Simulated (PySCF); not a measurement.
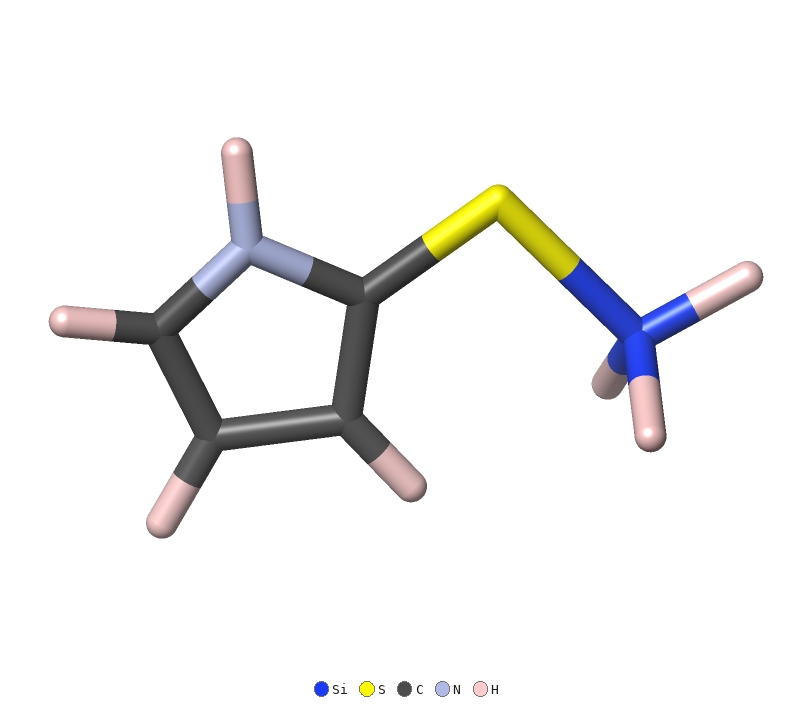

Geometry: a frame of a GFN2-xTB molecular-dynamics simulation, not a minimum. Method: PBE0/pcSseg-1, gas phase (PySCF 2.14.0).

Computed properties:

The species is C₄H₇NSSi (`[SiH3]Sc1ccc[nH]1`).
- dipole moment: 0.30 D
- HOMO energy (Kohn–Sham orbital): −5.76 eV
- LUMO energy (Kohn–Sham orbital): −0.07 eV
- HOMO–LUMO gap: 5.69 eV

The PBE0/pcSseg-1 NMR shielding run behind this (14 atoms in its input) took 51 s (wall time) on one thread (processor not recorded).
